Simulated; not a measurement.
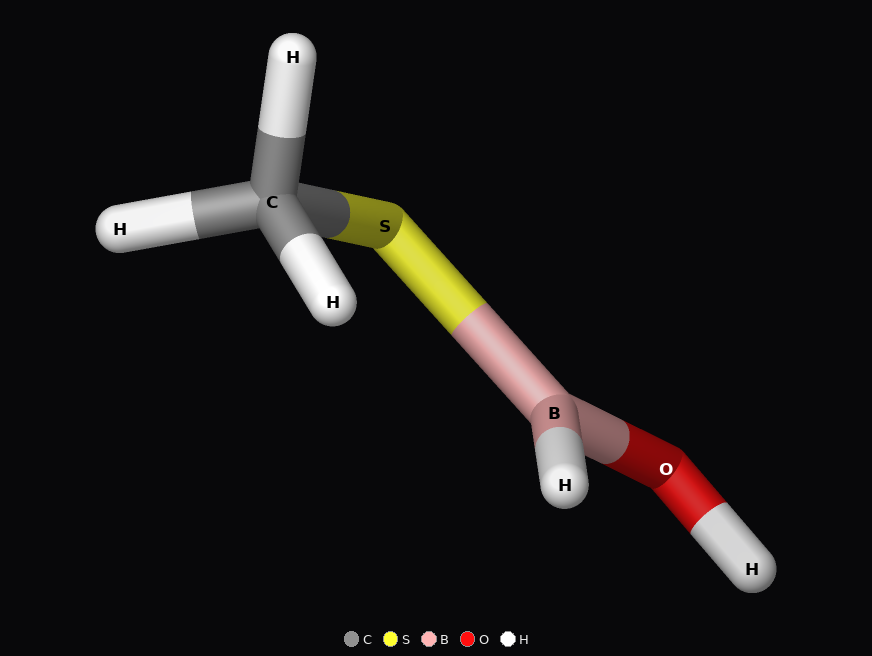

Starting geometry of the run.

The calculation was set up as follows.

```yaml
crystal:
  periodic: [false, false, false]
  atoms:
    - {symbol: C, position_ang: [-0.403783, 1.164550, -1.075155]}
    - {symbol: S, position_ang: [0.703413, 0.901518, 0.331822]}
    - {symbol: B, position_ang: [0.344539, -0.794794, 0.786457]}
    - {symbol: O, position_ang: [1.020068, -1.327190, 1.834662]}
    - {symbol: H, position_ang: [-0.981026, 0.262810, -1.273147]}
    - {symbol: H, position_ang: [-1.081917, 1.986891, -0.850434]}
    - {symbol: H, position_ang: [0.186259, 1.417717, -1.955134]}
    - {symbol: H, position_ang: [-0.472556, -1.421684, 0.168153]}
    - {symbol: H, position_ang: [0.773502, -2.236017, 2.015776]}
basis:
  gaussian: {orbitals: "6-31G*"}
hamiltonian: {xc: {name: revPBE}}
md: {timestep: 0.5 fs, n_steps: 50, ensemble: nvt_nose_hoover, temperature: 300, initial_velocities: maxwell_boltzmann, seed: 999}
```

Command:

```sh
dft run in.yaml --threads 2 --pin off --events-out ev --progress --plain --max-ram 4352MiB
```

What the program printed (its end):

```
mean field -14675.10957579 eV, -539.3003297639 hartree, gradient 1.4e-5 eV, S^2 0.000000; 1 other end points of the search recorded, 0 dependent functions left out
the calculation of the forces begins
reference -14675.10960750 eV, -539.3003309291 hartree; 20, 20 occupied and 54, 54 virtual orbitals, 881 factors
md step    50: t =    25.00 fs  T =   137.3 K  F+E_penalty+E_count = -14675.10957579 eV  E_kin = 0.124206 eV  conserved = -14674.98942868 eV  (27 SCF iters)
Total energy: -14675.10960750 eV, -539.3003309291 hartree
Atom 0 at    -0.445781     1.120709    -1.097913 Å, force     0.509345    -1.487112     0.705242 eV/Å
Atom 1 at     0.745309     0.933518     0.356728 Å, force    -1.124004    -0.904475    -0.615863 eV/Å
Atom 2 at     0.294851    -0.822785     0.768963 Å, force     1.009213     1.108019     0.471819 eV/Å
Atom 3 at     1.012442    -1.326037     1.817505 Å, force     0.165213    -0.079165     0.297676 eV/Å
Atom 4 at    -0.972824     0.159646    -1.344957 Å, force     0.484116     0.646781     0.183714 eV/Å
Atom 5 at    -1.146451     1.885195    -0.905575 Å, force    -1.298993     1.089877     0.655262 eV/Å
Atom 6 at     0.135254     1.476607    -1.910723 Å, force     0.830324     0.124617    -1.324969 eV/Å
Atom 7 at    -0.500668    -1.489062     0.206922 Å, force    -0.557098    -0.152225    -0.501777 eV/Å
Atom 8 at     0.730756    -2.236177     1.998502 Å, force    -0.018116    -0.346318     0.128896 eV/Å
Dipole moment:    -0.314682    -0.354932    -0.162640 e Å
```

The calculation finished and met its thresholds.

Run time: the calculation behind this (9 atoms in its input) needed 49 s of wall time on 2 threads of Arm Neoverse V2. The host was shared with other jobs. The program was a development build.
